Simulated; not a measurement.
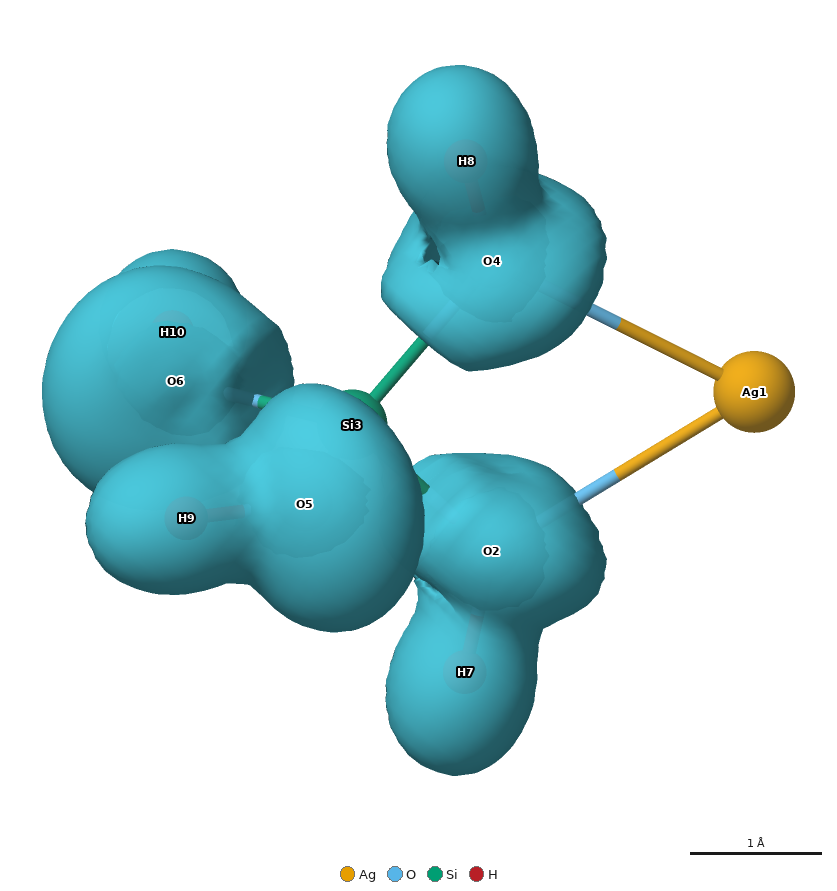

Figure 1: AgH4O4Si (charge +1). Isosurface of the ELF at 0.75 (cyan), seen at a tilt. Only the valence region is drawn (cores and ρ < 0.01 e/Å³ removed).

Geometry: PBE0-D4/def2-TZVP; core potentials replace the inner electrons of Ag.

The calculation used an electronic-structure code, RKS PBE0-D4/def2-TZVPPD.

```xyz
10

Ag   -0.9516   -1.8991   -1.9470
O    -0.9143   -1.1315    0.2916
Si    0.1291    0.1551    0.1911
O     0.1698    0.1293   -1.4677
O     1.5600   -0.2021    0.8187
O    -0.4113    1.5204    0.8352
H    -1.1014   -1.5405    1.1406
H     0.7972    0.6761   -1.9478
H     1.9713    0.3638    1.4756
H    -1.2486    1.9286    0.6096
```

### Describe the localisation domains.

The ELF exceeds this value in four joined regions spread over several atoms (H, O), in which their bonds and any lone pairs are merged.

Values along some short contacts:
Si–O (1.60 Å): the ELF peaks at about 0.85 between the atoms, as expected for a short, strongly polar bond. Ag–O (2.37 Å): the ELF is about 0.10 at the midpoint.

The PBE0-D4/def2-TZVPPD run behind this (10 atoms in its input) took 2.2 s of wall time on one NVIDIA H100 GPU, with 2 threads of AMD EPYC 7R13. The host and GPU were shared, so the time is rough. The program was a development build.
